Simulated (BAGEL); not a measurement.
# HF/3-21G (density fitting with qzvpp-jkfit) run of BNH4 (SMILES BN)

Aim: the electronic atomisation energy of BNH4 at HF/3-21G (density fitting with qzvpp-jkfit), from 4 runs. 

Program for the calculation: BAGEL 1.2.2.

13 further runs of the same task are left out: 13 set aside as unsound or not needed.

### 1 The structure to begin with

The species is BNH4 (6 atoms), meant as a singlet with charge 0. SMILES: `BN`. The coordinates come from a PBE0-D4/def2-TZVP relaxation.

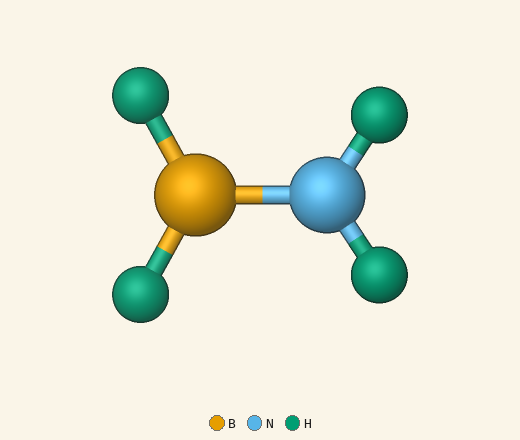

Viewed from a chosen angle; boron amber, nitrogen blue, hydrogen teal.

### 2 The energy at HF/3-21G (density fitting with qzvpp-jkfit)

calc.json

```json
{ "bagel": [

{
  "title": "molecule",
  "basis": "3-21g",
  "df_basis": "qzvpp-jkfit",
  "angstrom": true,
  "geometry": [
    { "atom": "B", "xyz": [      -0.128200,      -0.679600,      -0.025600 ] },
    { "atom": "N", "xyz": [       0.146100,       0.677400,       0.010800 ] },
    { "atom": "H", "xyz": [       0.225800,      -1.368000,       0.887500 ] },
    { "atom": "H", "xyz": [      -0.712000,      -1.128700,      -0.969200 ] },
    { "atom": "H", "xyz": [      -0.121600,       1.313700,      -0.720800 ] },
    { "atom": "H", "xyz": [       0.632000,       1.121400,       0.771300 ] }
  ]
},

{ "title": "hf" },

{ "title": "print", "file": "orbitals.molden", "orbitals": true }

]}
```

Launch:

```bash
$ BAGEL_NUM_THREADS=1 BAGEL calc.json > calc.out
```

Output:

```text
* using 1 threads per process

  ===============================================================
  ===============================================================

  *** Geometry ***

  { "atom" : "B", "xyz" : [     -0.242263,     -1.284258,     -0.048377 ] },
  { "atom" : "N", "xyz" : [      0.276089,      1.280100,      0.020409 ] },
  { "atom" : "H", "xyz" : [      0.426700,     -2.585145,      1.677132 ] },
  { "atom" : "H", "xyz" : [     -1.345485,     -2.132934,     -1.831523 ] },
  { "atom" : "H", "xyz" : [     -0.229791,      2.482533,     -1.362115 ] },
  { "atom" : "H", "xyz" : [      1.194307,      2.119139,      1.457546 ] },

  Number of auxiliary basis functions:      224

  Since a DF basis is specified, we compute 2- and 3-index integrals:
    o Being stored without compression. Storage requirement is 0.001 GB

  Number of basis functions:       26
  Number of electrons      :       16

    * METHOD: MOLECULE                             0.03

  *** RHF ***

  === Nuclear Repulsion ===
    32.3160930479

      * DIIS with orbital gradients will be used.

  === RHF iteration (3-21g) ===
      0        -80.97323946          0.03918126           0.00
      1        -81.02765335          0.01891503           0.00
      2        -81.04260380          0.00265482           0.00
      3        -81.04305949          0.00021138           0.00
      4        -81.04306436          0.00004583           0.00
      5        -81.04306463          0.00000733           0.00
      6        -81.04306464          0.00000199           0.00
      7        -81.04306464          0.00000038           0.00
      8        -81.04306464          0.00000014           0.00
      9        -81.04306464          0.00000004           0.00
     10        -81.04306464          0.00000001           0.00
    * SCF iteration converged.

    * Permanent dipole moment:
           (   -0.161012,    -0.797286,    -0.021366) a.u.

    * METHOD: HF                                   0.06

    * METHOD: PRINT                                0.00

  ===============================================================
```

Run time: 0.22 s. Hardware: 1 thread of Arm Neoverse V1, shared host.

### 3 The B atom at the same level

input.json

```json
{ "bagel" : [

{
  "title" : "molecule",
  "basis" : "3-21g",
  "df_basis" : "qzvpp-jkfit",
  "angstrom" : true,
  "geometry" : [
    { "atom" : "B", "xyz" : [       0.000000,       0.000000,       0.000000 ] }
  ]
},

{ "title" : "uhf", "nopen" : 1 },

{ "title" : "print", "file" : "orbitals.molden", "orbitals" : true }

]}
```

Run the same way, it converges to -24.38978 Eh (log not shown).

### 4 The H atom, same level

calc.json

```json
{ "bagel" : [

{
  "title" : "molecule",
  "basis" : "3-21g",
  "df_basis" : "qzvpp-jkfit",
  "angstrom" : true,
  "geometry" : [
    { "atom" : "H", "xyz" : [       0.000000,       0.000000,       0.000000 ] }
  ]
},

{
  "title" : "uhf",
  "nopen" : 1
},

{
  "title" : "print",
  "file" : "orbitals.molden",
  "orbitals" : true
}

]}
```

Run the same way, it converges to -0.49620 Eh (log not shown).

### 5 The N atom, same level

input.json

```json
{ "bagel": [

{
  "title": "molecule",
  "basis": "3-21g",
  "df_basis": "qzvpp-jkfit",
  "angstrom": true,
  "geometry": [
    { "atom": "N", "xyz": [       0.000000,       0.000000,       0.000000 ] }
  ]
},

{ "title": "uhf", "nopen": 3 },

{ "title": "print", "file": "orbitals.molden", "orbitals": true }

]}
```

Run the same way, it converges to -54.10535 Eh (log not shown).

### 6 Results

At HF/3-21G (density fitting with qzvpp-jkfit):

```
                     quantity         value
       molecule: total energy  -81.04306 Eh
      molecule: dipole moment        2.07 D
        molecule: HOMO energy     -11.85 eV
        molecule: LUMO energy       4.72 eV
      molecule: HOMO–LUMO gap      16.58 eV
         B atom: total energy  -24.38978 Eh
        B atom: dipole moment        0.00 D
                 B atom: ⟨S²⟩         0.750
         H atom: total energy   -0.49620 Eh
        H atom: dipole moment        0.00 D
                 H atom: ⟨S²⟩         0.750
         N atom: total energy  -54.10535 Eh
        N atom: dipole moment        0.00 D
                 N atom: ⟨S²⟩         3.752
electronic atomisation energy     15.324 eV
```

In words: Taking the molecule apart into free atoms costs 15.32 eV (353 kcal/mol), before zero-point energy and without spin-orbit coupling. Hartree–Fock lacks the correlation of the bonding pairs, which as a rule makes this value much too low; in minimal bases other errors can mask that. The basis has no polarisation functions, which makes bonds too weak.
